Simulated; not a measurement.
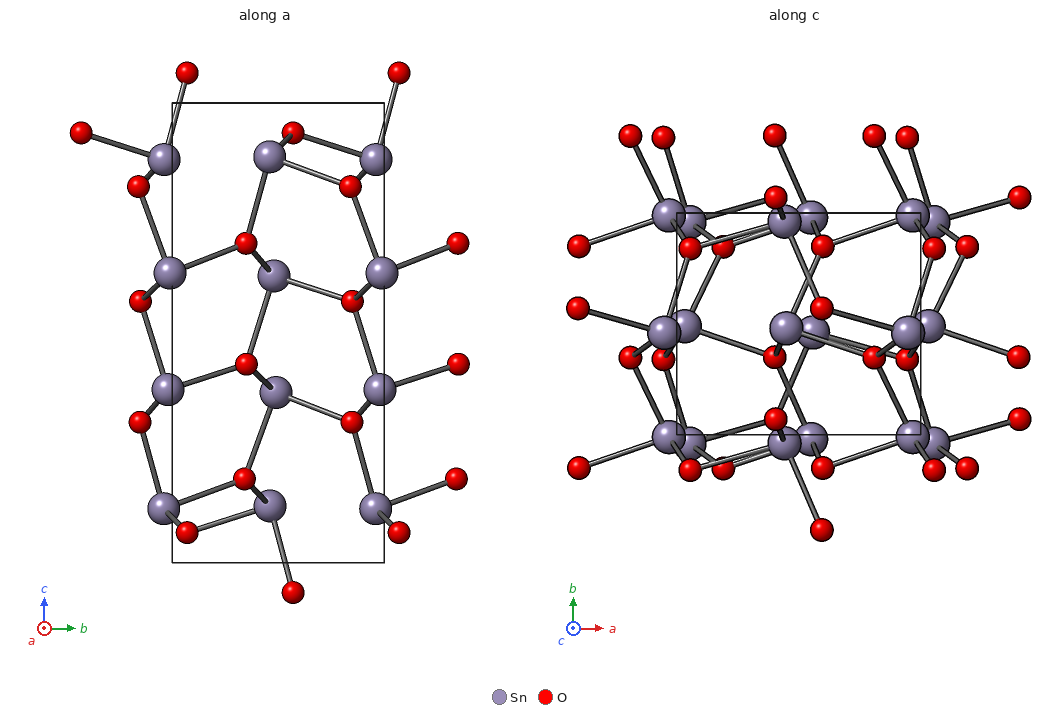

Shown here is a ball-and-stick view of the crystal, taken along the a axis and along the c axis. The conventional unit cell is drawn as a box. Some atoms of the next cells are drawn as well.

SnO, space group P2_1 (No. 4), a = 5.49 Å, b = 4.92 Å, c = 10.81 Å, α = 90.00°, β = 99.42°, γ = 90.00°.

Calculation details: DFT, PBEsol, plane waves, PAW; E_cut = 420 eV, k-points about 0.31 Å⁻¹ apart, Fermi-Dirac smearing of 0.05 eV, no spin polarisation.

**What does the calculation say: metal or gapped?**

A semiconductor at this level, with a gap of 1.26 eV, indirect; the smallest direct gap is 1.51 eV.

The initial geometry was a structure type filled with these elements by a generator (whether the compound takes this form wasn't checked). Cell shown after relaxation with DFT, PBEsol, plane waves, PAW.

Timing: the PBEsol relaxation behind this (16 atoms in its input) took 62 s of wall time on one NVIDIA H100 GPU, with 2 threads of AMD EPYC 7R13 (Zen 3). The host was shared, and the program was a development build.
